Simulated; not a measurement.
**An O vacancy and H started in the widest void in orthorhombic Pca2_1 HfO2, 96 atoms, charge +1**

Wanted: geometry and frontier levels of the defect cell, compared across PBEsol, HSE06 and r²SCAN.

All numbers are computed with an electronic-structure code (PAW, plane waves).

### Step 1. The system as built

96 atoms (32 Hf, 63 O, 1 H); a = 10.457 Å, b = 10.035 Å, c = 10.083 Å, α = 90.00°, β = 90.00°, γ = 90.00°. All atoms were shaken off their sites by about 0.02 Å along each axis. Defect site 1: (0.434, 0.464, 0.555). Defect site 2: (0.476, 0.414, 0.593).

The runs, in order: (2) PBEsol relaxation at the single k point (¼, ¼, ¼), on 1 × NVIDIA GB300 Max-Q with 8 threads of Arm Neoverse-V2; (3) HSE06 single point at the single k point (¼, ¼, ¼), on 1 × NVIDIA GB300 Max-Q with 8 threads of Arm Neoverse-V2; (4) r²SCAN single point at the single k point (¼, ¼, ¼), on 1 × NVIDIA GB300 Max-Q with 8 threads of Arm Neoverse-V2.

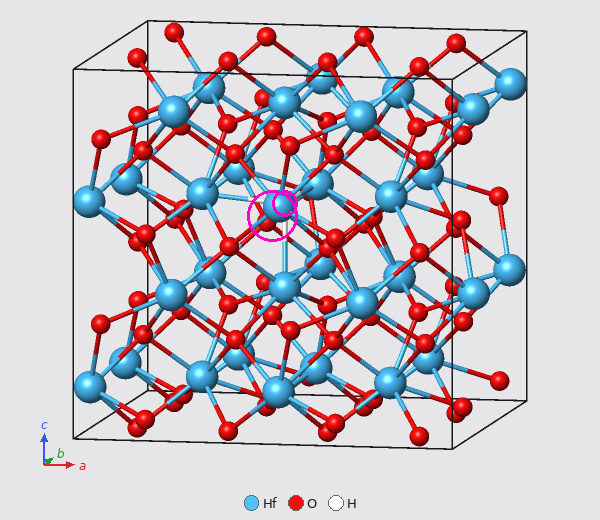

The starting cell, seen slightly off an axis (hafnium blue, oxygen red, hydrogen white). Rings mark the defect. Atoms on faces are repeated.

### Step 2. Relaxation of the positions (PBEsol)

Input file in.yaml:

```yaml
crystal:
  lattice:
    - [10.456577, 0.000000, 0.000000]
    - [0.000000, 10.034553, 0.000000]
    - [0.000000, 0.000000, 10.083143]
  atoms:
    - { symbol: Hf, position: [0.017597, 0.135165, 0.122987] }
    - { symbol: Hf, position: [0.015348, 0.132829, 0.624684] }
    - { symbol: Hf, position: [0.012315, 0.635494, 0.122449] }
    - { symbol: Hf, position: [0.015635, 0.633244, 0.620005] }
    - { symbol: Hf, position: [0.515343, 0.131513, 0.123898] }
    - { symbol: Hf, position: [0.516563, 0.133493, 0.625953] }
    - { symbol: Hf, position: [0.516885, 0.630165, 0.123083] }
    - { symbol: Hf, position: [0.519412, 0.635100, 0.620628] }
    - { symbol: Hf, position: [0.486093, 0.365829, 0.374597] }
    - { symbol: Hf, position: [0.486334, 0.363008, 0.874940] }
    - { symbol: Hf, position: [0.483151, 0.863669, 0.373795] }
    - { symbol: Hf, position: [0.486112, 0.869706, 0.874858] }
    - { symbol: Hf, position: [0.983846, 0.368163, 0.371732] }
    - { symbol: Hf, position: [0.983151, 0.368969, 0.870283] }
    - { symbol: Hf, position: [0.980573, 0.866560, 0.370606] }
    - { symbol: Hf, position: [0.983942, 0.867639, 0.872960] }
    - { symbol: Hf, position: [0.267514, 0.366043, 0.127530] }
    - { symbol: Hf, position: [0.268305, 0.368838, 0.622137] }
    - { symbol: Hf, position: [0.266034, 0.865222, 0.122559] }
    - { symbol: Hf, position: [0.266256, 0.863013, 0.625592] }
    - { symbol: Hf, position: [0.764250, 0.367679, 0.124399] }
    - { symbol: Hf, position: [0.766261, 0.368188, 0.628502] }
    - { symbol: Hf, position: [0.766207, 0.863596, 0.126086] }
    - { symbol: Hf, position: [0.764754, 0.866341, 0.624427] }
    - { symbol: Hf, position: [0.231838, 0.136347, 0.377732] }
    - { symbol: Hf, position: [0.238855, 0.135630, 0.873326] }
    - { symbol: Hf, position: [0.236291, 0.633318, 0.372802] }
    - { symbol: Hf, position: [0.232946, 0.635776, 0.872724] }
    - { symbol: Hf, position: [0.736402, 0.131904, 0.370387] }
    - { symbol: Hf, position: [0.731770, 0.136095, 0.874251] }
    - { symbol: Hf, position: [0.735970, 0.634015, 0.376051] }
    - { symbol: Hf, position: [0.732463, 0.635322, 0.875216] }
    - { symbol: O, position: [0.182608, 0.033501, 0.053006] }
    - { symbol: O, position: [0.184762, 0.033248, 0.554211] }
    - { symbol: O, position: [0.184462, 0.533864, 0.055437] }
    - { symbol: O, position: [0.184771, 0.541811, 0.554755] }
    - { symbol: O, position: [0.684528, 0.033638, 0.056181] }
    - { symbol: O, position: [0.684446, 0.037452, 0.556364] }
    - { symbol: O, position: [0.685601, 0.535478, 0.056031] }
    - { symbol: O, position: [0.684767, 0.537571, 0.549416] }
    - { symbol: O, position: [0.317549, 0.467505, 0.310709] }
    - { symbol: O, position: [0.317038, 0.459062, 0.801011] }
    - { symbol: O, position: [0.317325, 0.967498, 0.305601] }
    - { symbol: O, position: [0.315046, 0.959271, 0.804528] }
    - { symbol: O, position: [0.818697, 0.464526, 0.304246] }
    - { symbol: O, position: [0.816374, 0.462595, 0.804627] }
    - { symbol: O, position: [0.816020, 0.966432, 0.309331] }
    - { symbol: O, position: [0.816783, 0.964985, 0.804618] }
    - { symbol: O, position: [0.432132, 0.463849, 0.057616] }
    - { symbol: O, position: [0.432476, 0.963021, 0.054725] }
    - { symbol: O, position: [0.434897, 0.963478, 0.555145] }
    - { symbol: O, position: [0.935594, 0.467145, 0.050837] }
    - { symbol: O, position: [0.933100, 0.461507, 0.556513] }
    - { symbol: O, position: [0.935175, 0.964836, 0.056270] }
    - { symbol: O, position: [0.933114, 0.962482, 0.555698] }
    - { symbol: O, position: [0.064816, 0.036918, 0.307248] }
    - { symbol: O, position: [0.065974, 0.035638, 0.807248] }
    - { symbol: O, position: [0.065509, 0.537061, 0.305111] }
    - { symbol: O, position: [0.064779, 0.537854, 0.805137] }
    - { symbol: O, position: [0.565227, 0.038523, 0.303584] }
    - { symbol: O, position: [0.565288, 0.031316, 0.804081] }
    - { symbol: O, position: [0.565179, 0.535144, 0.306695] }
    - { symbol: O, position: [0.565079, 0.534425, 0.804071] }
    - { symbol: O, position: [0.382707, 0.232586, 0.248417] }
    - { symbol: O, position: [0.381735, 0.229542, 0.751103] }
    - { symbol: O, position: [0.382133, 0.728564, 0.249301] }
    - { symbol: O, position: [0.383656, 0.729362, 0.750775] }
    - { symbol: O, position: [0.883491, 0.228002, 0.252401] }
    - { symbol: O, position: [0.883183, 0.233080, 0.748042] }
    - { symbol: O, position: [0.885960, 0.728824, 0.246312] }
    - { symbol: O, position: [0.883547, 0.730721, 0.750546] }
    - { symbol: O, position: [0.131631, 0.269837, 0.250048] }
    - { symbol: O, position: [0.130517, 0.273290, 0.747036] }
    - { symbol: O, position: [0.132747, 0.770175, 0.250640] }
    - { symbol: O, position: [0.133183, 0.769185, 0.749832] }
    - { symbol: O, position: [0.634537, 0.266870, 0.248657] }
    - { symbol: O, position: [0.634791, 0.270375, 0.750528] }
    - { symbol: O, position: [0.633180, 0.769155, 0.248384] }
    - { symbol: O, position: [0.635346, 0.770811, 0.749167] }
    - { symbol: O, position: [0.117922, 0.267317, 0.501450] }
    - { symbol: O, position: [0.115789, 0.268969, 0.998322] }
    - { symbol: O, position: [0.117271, 0.769840, 0.497410] }
    - { symbol: O, position: [0.114827, 0.769444, 0.001421] }
    - { symbol: O, position: [0.618716, 0.271679, 0.497678] }
    - { symbol: O, position: [0.616907, 0.273415, 0.999860] }
    - { symbol: O, position: [0.616922, 0.771104, 0.497698] }
    - { symbol: O, position: [0.615923, 0.768347, 0.003692] }
    - { symbol: O, position: [0.366920, 0.226773, 0.500724] }
    - { symbol: O, position: [0.364324, 0.225765, 0.001493] }
    - { symbol: O, position: [0.366460, 0.732189, 0.500813] }
    - { symbol: O, position: [0.366009, 0.731588, 0.001998] }
    - { symbol: O, position: [0.869346, 0.227951, 0.497700] }
    - { symbol: O, position: [0.868385, 0.226636, 0.000934] }
    - { symbol: O, position: [0.865701, 0.728534, 0.499065] }
    - { symbol: O, position: [0.865841, 0.735480, 0.997451] }
    - { symbol: H, position: [0.476492, 0.414685, 0.595245] }
  symmetry: { detect: false }
kpoints:
  mp_grid: { grid: [1, 1, 1], shift: [0.25, 0.25, 0.25] }
hamiltonian:
  xc: pbesol
total_charge: 1
scf:
  occupations: { method: fermi_dirac, width: 0.01 }
relax:
  f_tol: 0.03
  max_steps: 80
  escape_saddle: false
  adjacent_minimum: "off"
output:
  forces: true
  eigenvalues: true
  populations: true
  charged_corrections: { epsilon: 28 }
```

Started as:

```bash
> dft run in.yaml --threads 8 --pin off --max-ram 118750MiB --runs-dir r --events-out ev --progress --plain --backend cuda --devices 0,
```

From the report of the run (the log itself wasn't saved):

```
                           item            value
                    plane waves            20751
                       k points                1
                          bands              726
                      electrons             1210
SCF iterations of the last step                6
               free energy (eV)     -534677.5769
        E at zero smearing (eV)     -534677.5769
              Fermi energy (eV)           16.994
           largest force (eV/Å)  0.025 on atom 9
             monopole term (eV)            0.072
```

It took 13 s on 1 × NVIDIA GB300 Max-Q with 8 threads of Arm Neoverse-V2, shared host; peak host memory 2.2 GiB.

The walk:

```
accepted step  energy change (eV)  largest force component (eV/Å)  SCF cycles
            1               0.000                           1.792           8
            2              -1.666                           0.887           7
            3              -1.994                           0.468           5
            4              -2.186                           0.279           5
            5              -2.241                           0.156           6
            6              -2.252                           0.059           6
            7              -2.253                           0.024           6
```

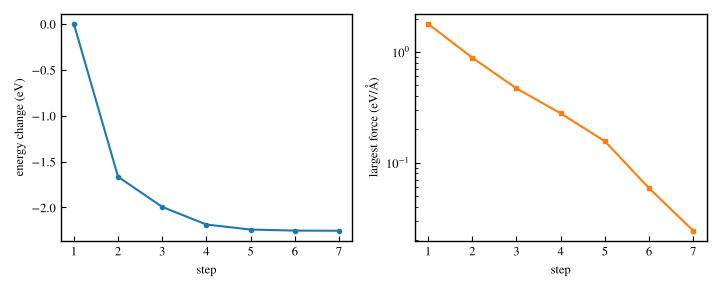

Energy and largest force component along the relaxation.

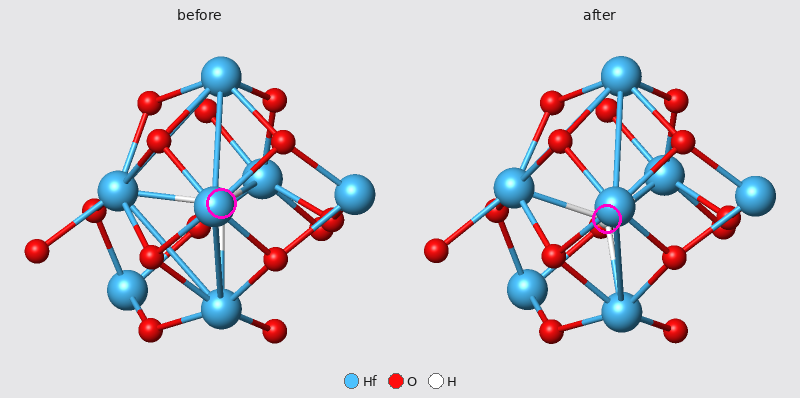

The atoms within about 4 Å of the defect, before and after. The placed atom is ringed.

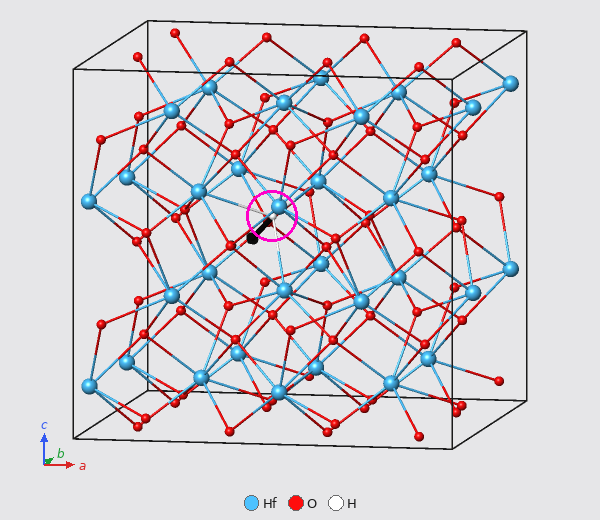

The relaxed cell; black arrows show the larger shifts of the atoms, drawn 2 times longer.

Neighbours of the placed atom H96, before and after:

```
atom  before (Å)  after (Å)  own shift (Å)
 Hf8       2.271      2.107          0.090
 Hf9       2.280      2.211          0.083
Hf18       2.241      2.242          0.125
 O88       2.403      2.433          0.140
 O40       2.545      2.620          0.100
 O36       3.332      2.656          0.092
 O90       3.519      2.728          0.087
 O41       3.358      2.753          0.059
```

Spacing of the frontier levels at the single k point (¼, ¼, ¼): 4.36 eV (14.812 to 19.174 eV).

### Step 3. HSE06 on the final geometry

Input file in.yaml:

```yaml
crystal:
  lattice:
    - [10.456577, 0.000000, 0.000000]
    - [0.000000, 10.034553, 0.000000]
    - [0.000000, 0.000000, 10.083143]
  atoms:
    - { symbol: Hf, position: [0.016833, 0.132845, 0.125071] }
    - { symbol: Hf, position: [0.015352, 0.131976, 0.625013] }
    - { symbol: Hf, position: [0.017145, 0.633049, 0.124486] }
    - { symbol: Hf, position: [0.017861, 0.633461, 0.624593] }
    - { symbol: Hf, position: [0.517335, 0.132067, 0.122737] }
    - { symbol: Hf, position: [0.516951, 0.133569, 0.624943] }
    - { symbol: Hf, position: [0.516343, 0.633304, 0.124264] }
    - { symbol: Hf, position: [0.521124, 0.641417, 0.626754] }
    - { symbol: Hf, position: [0.486649, 0.361537, 0.367578] }
    - { symbol: Hf, position: [0.484680, 0.365679, 0.874739] }
    - { symbol: Hf, position: [0.484049, 0.866174, 0.373308] }
    - { symbol: Hf, position: [0.483705, 0.867025, 0.876003] }
    - { symbol: Hf, position: [0.983222, 0.365654, 0.374339] }
    - { symbol: Hf, position: [0.983308, 0.365825, 0.875438] }
    - { symbol: Hf, position: [0.984635, 0.864592, 0.373606] }
    - { symbol: Hf, position: [0.984292, 0.865409, 0.874899] }
    - { symbol: Hf, position: [0.266253, 0.365212, 0.124761] }
    - { symbol: Hf, position: [0.260071, 0.362491, 0.628516] }
    - { symbol: Hf, position: [0.266096, 0.865105, 0.124918] }
    - { symbol: Hf, position: [0.267497, 0.865576, 0.624300] }
    - { symbol: Hf, position: [0.767418, 0.365704, 0.123693] }
    - { symbol: Hf, position: [0.766734, 0.365968, 0.624667] }
    - { symbol: Hf, position: [0.767144, 0.865296, 0.124268] }
    - { symbol: Hf, position: [0.769004, 0.867159, 0.623774] }
    - { symbol: Hf, position: [0.233795, 0.133201, 0.375792] }
    - { symbol: Hf, position: [0.233906, 0.131652, 0.875907] }
    - { symbol: Hf, position: [0.235012, 0.632473, 0.373753] }
    - { symbol: Hf, position: [0.234611, 0.633531, 0.874232] }
    - { symbol: Hf, position: [0.734371, 0.132326, 0.374409] }
    - { symbol: Hf, position: [0.734356, 0.133167, 0.874123] }
    - { symbol: Hf, position: [0.733874, 0.633261, 0.373846] }
    - { symbol: Hf, position: [0.734553, 0.632777, 0.875150] }
    - { symbol: O, position: [0.184293, 0.034887, 0.055870] }
    - { symbol: O, position: [0.185740, 0.036895, 0.557336] }
    - { symbol: O, position: [0.184609, 0.534316, 0.054672] }
    - { symbol: O, position: [0.189576, 0.534159, 0.555525] }
    - { symbol: O, position: [0.684184, 0.034403, 0.054701] }
    - { symbol: O, position: [0.684898, 0.037037, 0.556198] }
    - { symbol: O, position: [0.683500, 0.534654, 0.054777] }
    - { symbol: O, position: [0.677439, 0.533105, 0.553955] }
    - { symbol: O, position: [0.318904, 0.462632, 0.307787] }
    - { symbol: O, position: [0.319832, 0.466152, 0.799906] }
    - { symbol: O, position: [0.316116, 0.963328, 0.306550] }
    - { symbol: O, position: [0.316418, 0.963771, 0.805405] }
    - { symbol: O, position: [0.816126, 0.463770, 0.305178] }
    - { symbol: O, position: [0.816619, 0.463908, 0.805331] }
    - { symbol: O, position: [0.816823, 0.963398, 0.305937] }
    - { symbol: O, position: [0.816573, 0.963179, 0.805261] }
    - { symbol: O, position: [0.434134, 0.463340, 0.055474] }
    - { symbol: O, position: [0.433647, 0.963410, 0.055566] }
    - { symbol: O, position: [0.433574, 0.965278, 0.553542] }
    - { symbol: O, position: [0.934004, 0.463812, 0.055178] }
    - { symbol: O, position: [0.933619, 0.464832, 0.555297] }
    - { symbol: O, position: [0.934611, 0.963150, 0.056064] }
    - { symbol: O, position: [0.935409, 0.962876, 0.554784] }
    - { symbol: O, position: [0.067162, 0.035256, 0.306524] }
    - { symbol: O, position: [0.066001, 0.035237, 0.805984] }
    - { symbol: O, position: [0.067730, 0.534531, 0.305586] }
    - { symbol: O, position: [0.068334, 0.533474, 0.803956] }
    - { symbol: O, position: [0.566773, 0.035459, 0.304818] }
    - { symbol: O, position: [0.566252, 0.035549, 0.805011] }
    - { symbol: O, position: [0.565350, 0.535374, 0.306612] }
    - { symbol: O, position: [0.566840, 0.534558, 0.802078] }
    - { symbol: O, position: [0.383649, 0.227099, 0.249404] }
    - { symbol: O, position: [0.383056, 0.230244, 0.749668] }
    - { symbol: O, position: [0.383024, 0.729431, 0.250348] }
    - { symbol: O, position: [0.384196, 0.731211, 0.750978] }
    - { symbol: O, position: [0.883019, 0.229173, 0.250247] }
    - { symbol: O, position: [0.883219, 0.229689, 0.750254] }
    - { symbol: O, position: [0.883351, 0.728755, 0.249964] }
    - { symbol: O, position: [0.884181, 0.728866, 0.749801] }
    - { symbol: O, position: [0.133886, 0.269305, 0.251479] }
    - { symbol: O, position: [0.132806, 0.268738, 0.751241] }
    - { symbol: O, position: [0.133157, 0.769088, 0.250050] }
    - { symbol: O, position: [0.134236, 0.769310, 0.750126] }
    - { symbol: O, position: [0.632921, 0.269702, 0.249366] }
    - { symbol: O, position: [0.633286, 0.269765, 0.749911] }
    - { symbol: O, position: [0.633314, 0.769031, 0.250039] }
    - { symbol: O, position: [0.633288, 0.769283, 0.748924] }
    - { symbol: O, position: [0.114914, 0.268957, 0.501581] }
    - { symbol: O, position: [0.117285, 0.269483, 0.000820] }
    - { symbol: O, position: [0.119358, 0.769005, 0.500032] }
    - { symbol: O, position: [0.117595, 0.768844, 0.000037] }
    - { symbol: O, position: [0.614626, 0.271803, 0.500405] }
    - { symbol: O, position: [0.617868, 0.269134, 0.999779] }
    - { symbol: O, position: [0.619568, 0.772766, 0.500490] }
    - { symbol: O, position: [0.617466, 0.769141, 0.999570] }
    - { symbol: O, position: [0.367294, 0.240761, 0.500539] }
    - { symbol: O, position: [0.367279, 0.229818, 0.999754] }
    - { symbol: O, position: [0.371349, 0.725238, 0.501426] }
    - { symbol: O, position: [0.367328, 0.729080, 0.000615] }
    - { symbol: O, position: [0.865856, 0.229751, 0.500481] }
    - { symbol: O, position: [0.867462, 0.228946, 0.000250] }
    - { symbol: O, position: [0.867833, 0.728372, 0.500174] }
    - { symbol: O, position: [0.867531, 0.728902, 0.000100] }
    - { symbol: H, position: [0.435163, 0.466696, 0.552777] }
  symmetry: { detect: false }
kpoints:
  mp_grid: { grid: [1, 1, 1], shift: [0.25, 0.25, 0.25] }
hamiltonian:
  xc: hse06
total_charge: 1
scf:
  occupations: { method: fermi_dirac, width: 0.01 }
output:
  forces: true
  eigenvalues: true
  populations: true
  charged_corrections: { epsilon: 28 }
  eigenstates: { kpoints: [[0.25, 0.25, 0.25]], e_range: [-6.0, 6.0], localisation: true }
```

Started as:

```bash
> dft run in.yaml --threads 8 --pin off --max-ram 118750MiB --runs-dir r --events-out ev --progress --plain --backend cuda --devices 0,
```

The log of this run was not kept. Its report gave:

```
                   item            value
            plane waves            20751
               k points                1
                  bands              726
              electrons             1210
         SCF iterations               20
   outer exchange loops                3
       free energy (eV)     -539041.3562
E at zero smearing (eV)     -539041.3562
      Fermi energy (eV)           16.908
   largest force (eV/Å)  0.137 on atom 6
     monopole term (eV)            0.072
```

Wall time 80 s (1 × NVIDIA GB300 Max-Q with 8 threads of Arm Neoverse-V2, shared host); peak host memory 5.1 GiB.

Top filled level 13.880 eV, lowest empty level 19.936 eV: 6.06 eV apart at the single k point (¼, ¼, ¼).

The states next to the gap (eigenstates.tsv), from the top filled level:

```
level (eV)  spin  filling  atoms sharing it  main element  its share  largest atom
     -0.22  both     2.00              20.3             O       0.95    O54 (0.12)
     -0.14  both     2.00              34.0             O       0.94             –
     -0.12  both     2.00              24.8             O       0.91    O62 (0.10)
     -0.04  both     2.00              20.6             O       0.97             –
      0.00  both     2.00              22.2             O       0.87             –
      6.06  both     0.00              19.6            Hf       0.54    Hf8 (0.12)
      6.26  both     0.00              56.2            Hf       0.61             –
      6.26  both     0.00              40.7            Hf       0.61             –
```

On these atoms HSE06 leaves forces up to 0.14 eV/Å (on Hf6), as they were relaxed at another level of theory (and may have been on other k points).

### Step 4. Single point with r²SCAN

in.yaml, as its differences from that of step 3:

```diff
@@ -106,3 +106,3 @@
 hamiltonian:
-  xc: hse06
+  xc: r2scan
 total_charge: 1
```

Started as:

```bash
> dft run in.yaml --threads 8 --pin off --max-ram 118750MiB --runs-dir r --events-out ev --progress --plain --backend cuda --devices 0,
```

From the report of the run (the log itself wasn't saved):

```
                   item            value
            plane waves            26847
               k points                1
                  bands              726
              electrons             1210
         SCF iterations               10
       free energy (eV)     -539506.6023
E at zero smearing (eV)     -539506.6023
      Fermi energy (eV)           17.055
   largest force (eV/Å)  0.103 on atom 8
     monopole term (eV)            0.072
```

It took 7.8 s on 1 × NVIDIA GB300 Max-Q with 8 threads of Arm Neoverse-V2, shared host; peak host memory 3.8 GiB.

Spacing of the frontier levels at the single k point (¼, ¼, ¼): 4.96 eV (14.573 to 19.534 eV).

The states next to the gap (eigenstates.tsv), from the top filled level:

```
level (eV)  spin  filling  atoms sharing it  main element  its share  largest atom
     -0.18  both     2.00              19.5             O       0.95    O54 (0.12)
     -0.12  both     2.00              40.2             O       0.93             –
     -0.10  both     2.00              35.4             O       0.92             –
     -0.01  both     2.00              23.9             O       0.96             –
      0.00  both     2.00              29.6             O       0.93             –
      4.96  both     0.00              20.4            Hf       0.57    Hf8 (0.12)
      5.13  both     0.00              55.5            Hf       0.62             –
      5.13  both     0.00              54.6            Hf       0.62             –
```

On these atoms r²SCAN leaves forces up to 0.10 eV/Å (on Hf8), as they were relaxed at another level of theory (and may have been on other k points).

### Step 5. What came out

```
             level         time  top filled to lowest empty (eV)
PBEsol, relaxation   13 s (GPU)                             4.36
             HSE06   80 s (GPU)                             6.06
            r²SCAN  7.8 s (GPU)                             4.96
```

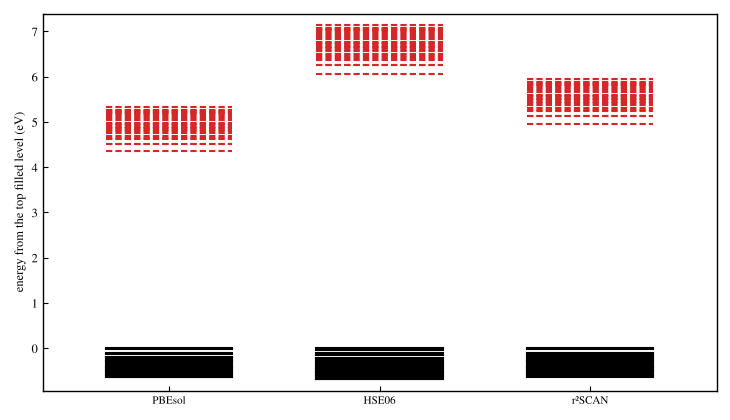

Levels near the gap by PBEsol, HSE06, r²SCAN: filled black, empty red and dashed.

| quantity | value |
| --- | --- |
| relaxation | 7 recorded steps, 2.25 eV gained |
| largest shift | 0.81 Å (H96) |

**Reading.** Relaxation gains 2.25 eV, with shifts up to 0.81 Å (H96). At the same k points, PBEsol gives a spacing 1.69 eV smaller and r²SCAN gives a spacing 1.09 eV smaller than the 6.06 eV of HSE06. In a defect cell this spacing can involve defect levels, so it need not be the gap. Exact exchange costs time: HSE06 ran about 10 times as long as r²SCAN on the same kind of device.
